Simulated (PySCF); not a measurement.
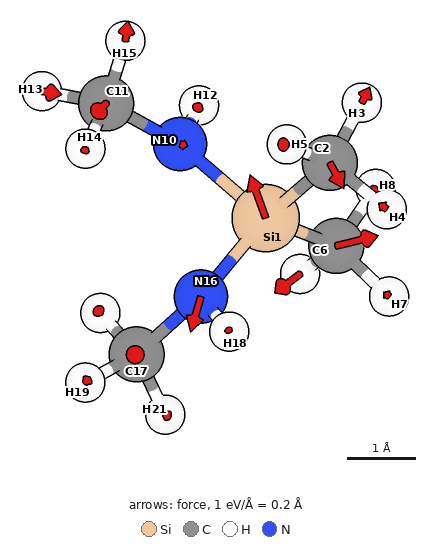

Starting geometry of C4H14N2Si with the computed forces as red arrows. Style: ball-and-stick. Shown at a tilt.

The start comes from GFN2-xTB. Its atoms were then displaced at random by about 0.03 Å.

These are results of PySCF, PBE0-D3(BJ)/def2-SVP geometry optimisation, gas phase, not measurements. 

Q: Is this structure relaxed? If not, where do the atoms go?

A: It isn't relaxed: the largest force vector, on a C atom, is 3.91 eV/Å. The final displacements follow the starting forces only in part (cosine between the two patterns 0.31). The largest move after the best rigid fit is that of an H atom, 0.22 Å. Largest moves by element: H 0.22 Å, Si 0.10 Å, N 0.10 Å, C 0.05 Å. Some distances before and after: C–H 1.020 → 1.102 Å, N–Si 1.809 → 1.734 Å, C–H 1.178 → 1.105 Å, N–Si 1.676 → 1.734 Å. Among the angles between lasting bonds that change: C–Si–N 121.3° → 115.2°, N–Si–N 100.7° → 106.8°, H–C–H 112.6° → 107.3°. After 9 geometry steps the energy has fallen by 15.4 kcal/mol. Cost: 51 s on 2 threads of AMD EPYC 9R45 96-Core Processor, with other jobs on the host.
